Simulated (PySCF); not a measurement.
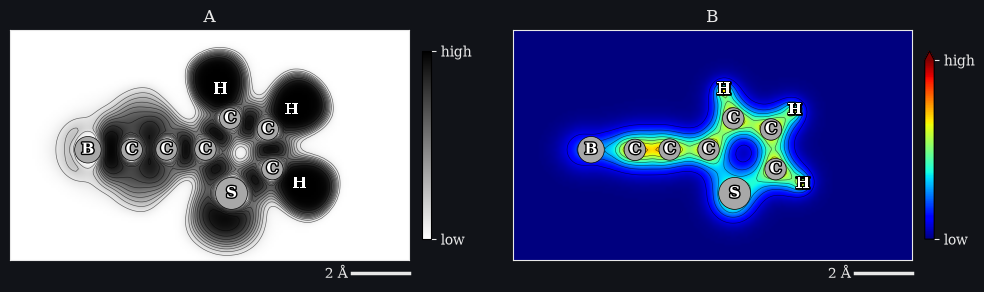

C6H3BF2S (charge +1, doublet): 2 fields on the plane of atoms C8, C9 and S10, with unlabelled colour scales. Grey discs cover the atomic cores.

Geometry: GFN2-xTB.

These are results of UKS B3LYP, pcH-1 on B C F H S, non-relativistic, mean-field spin-orbit, GIAO (PySCF 2.14.0, density-fitted response routines), not measurements.

Which field does each panel show? The fields are: electron density and electron localisation function.

Panel A: electron localisation function. Panel B: electron density. From the grid: C–C (1.22 Å): the density is about 2.7 e/Å³ at the midpoint; the ELF peaks at about 0.85 between the atoms; a short, multiple covalent bond. C–B (1.54 Å): ρ at the midpoint is about 1.4 e/Å³; the ELF peaks at about 1 between the atoms (localised, covalent bonding).

The PySCF run behind this (13 atoms in its input) needed 99 s of wall time on one thread of Arm Neoverse V2, with a peak memory of 1 GiB. The host was shared with other jobs.
